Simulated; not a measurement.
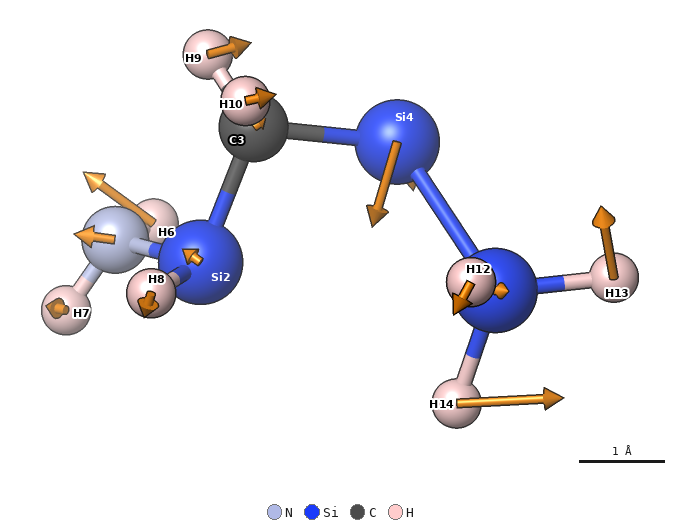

A relaxation of CH9NSi3 (coarse preliminary run). The starting structure is drawn; orange arrows show the displacements, at their true length. The two geometries are superimposed by the best rigid fit.

The picture is a ball-and-stick view, seen at a tilt.

The start comes from a force field.

These are results of an electronic-structure code, RKS PBE-D4/def2-SVP, not measurements. Set-up: force threshold 0.03 eV/Å; at most 200 steps.

### What happened in the run?

Over 17 accepted moves (18 points after the start) the energy falls by 2.135 eV. The largest force component goes from 4.1 to 0.0095 eV/Å. The line search rejected the trial step at point 17 of the run, counted from 0. The atom that moves furthest after the best rigid fit is an H atom (1.30 Å). Largest moves by element: H 1.30 Å, Si 1.10 Å, N 0.51 Å, C 0.19 Å. Among the contacts that change: Si–Si 2.742 → 2.300 Å, C–Si 1.792 → 1.960 Å, C–Si 1.755 → 1.886 Å, N–Si 1.635 → 1.746 Å. Among the angles between lasting bonds that change: Si–C–Si 101.2° → 73.4°, C–Si–H 101.9° → 117.2°, N–Si–C 102.8° → 116.7°. Cost: 30 s on 4 threads of Arm Neoverse V1, on a shared host.
